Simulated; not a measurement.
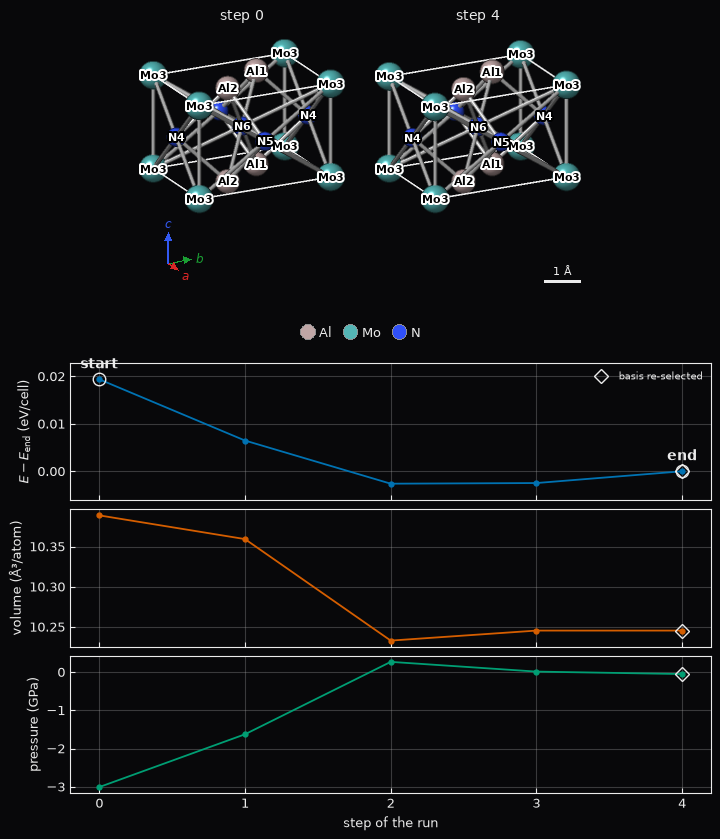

First and last geometry of a relaxation of crystalline Al2MoN3 (a generated structure, set up in P6/mmm) (coarse preliminary run), with the history of the run. Style: ball-and-stick. Shown: the cell of the calculation, slightly off an axis.

All numbers below come from an electronic-structure code, DFT PBE, scalar-relativistic, plane waves, PAW.

Input file:
```yaml
crystal:
  lattice:
    - [5.1920071679, 0.0, 0.0]
    - [-2.596003584, 4.4964101041, 0.0]
    - [0.0, 0.0, 2.6700065022]
  atoms:
    - { symbol: Al, position: [0.3333333333, 0.6666666667, 0.0] }
    - { symbol: Al, position: [0.6666666667, 0.3333333333, 0.0] }
    - { symbol: Mo, position: [0.0, 0.0, 0.0], spin: 1.75 }
    - { symbol: "N", position: [0.5, 0.0, 0.5] }
    - { symbol: "N", position: [0.0, 0.5, 0.5] }
    - { symbol: "N", position: [0.5, 0.5, 0.5] }
basis:
  ecutwfc: 420
kpoints:
  mp_grid: { grid: [6, 6, 6] }
hamiltonian:
  xc: pbe
scf:
  occupations: { method: gaussian, width: 0.1 }
  lower_state_search: "off"
output:
  forces: true
  stress: true
  eigenvalues: true
  populations: true
magnetization:
  spin_polarized: true
relax:
  adjacent_minimum: "off"
  f_tol: 0.04
  max_steps: 70
  cell: { stress_tol: 0.4 }
```

Command:
```bash
dft run input.yaml --threads 1 --pin off --max-ram 2560MiB --backend cpu --events-out ev --progress --plain --runs-dir out
```

Q: Did the run converge, and what did it change?

A: It converged. Over 3 accepted moves (4 points after the start) the energy falls by 19.4 meV per cell of the calculation. All forces vanish by symmetry, so only the cell relaxes. The pressure goes from −3.01 to −0.05 GPa. The SCF was repeated once at an unchanged geometry on a basis and grid sized afresh for the cell, which shifted the energy by 2.5 meV per cell of the calculation at most. No atom moves by more than 0.005 Å relative to the cell. Cell: a = b 5.192 → 5.188 Å (−0.1 %), c 2.670 → 2.637 Å (−1.2 %). Volume −1.4 %. Some distances before and after: Mo3–Mo3 2.670 → 2.637 Å, Al1–N4 2.007 → 1.995 Å, Mo3–N4 2.919 → 2.910 Å. The space group stays P6/mmm (No. 191). Cost: 34 s on 1 thread of Intel(R) Xeon(R) Processor @ 2.70GHz, with other jobs on the host, peak memory 0.41 GiB.

Limits of the set-up: the k-point mesh may be coarse for a cell with partly filled bands.
